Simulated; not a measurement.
# Ti/MgO/Ti, plane by plane

A film of MgO between Ti on both sides, with empty space beyond the electrodes. The atoms were relaxed with PBE.

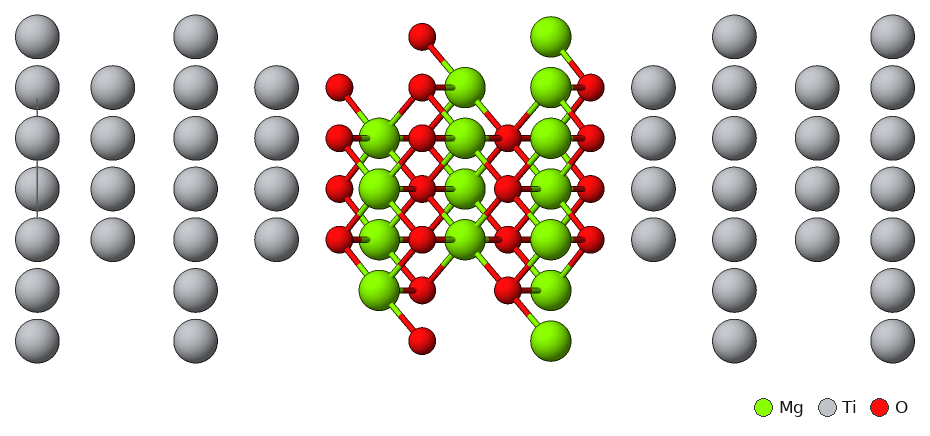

MgO has the rock-salt structure here. Left to right the picture shows four planes of Ti, seven planes that each hold Mg or O, and four planes of Ti. From its first to its last plane the MgO film measures 7.26 Å. On both sides the electrode's nearest plane stands 1.82 Å away. To share one net in the plane, the materials are stretched (+) or compressed (−) along the interface: MgO by −2.5 %.

| plane | atoms | distance to the next (Å) |
| --- | --- | --- |
| 1 | 1 Ti | 2.18 |
| 2 | 1 Ti | 2.39 |
| 3 | 1 Ti | 2.34 |
| 4 | 1 Ti | 1.82 |
| 5 | 1 O | 1.15 |
| 6 | 1 Mg | 1.24 |
| 7 | 1 O | 1.24 |
| 8 | 1 Mg | 1.24 |
| 9 | 1 O | 1.24 |
| 10 | 1 Mg | 1.15 |
| 11 | 1 O | 1.81 |
| 12 | 1 Ti | 2.34 |
| 13 | 1 Ti | 2.39 |
| 14 | 1 Ti | 2.18 |
| 15 | 1 Ti |  |

Measured cost: 78 s on 4 threads of Arm Neoverse V2, shared host (relaxation of atoms, PBE, Mg3Ti8O4, 15 atoms, k-mesh 12×12×1, cutoff 420 eV).
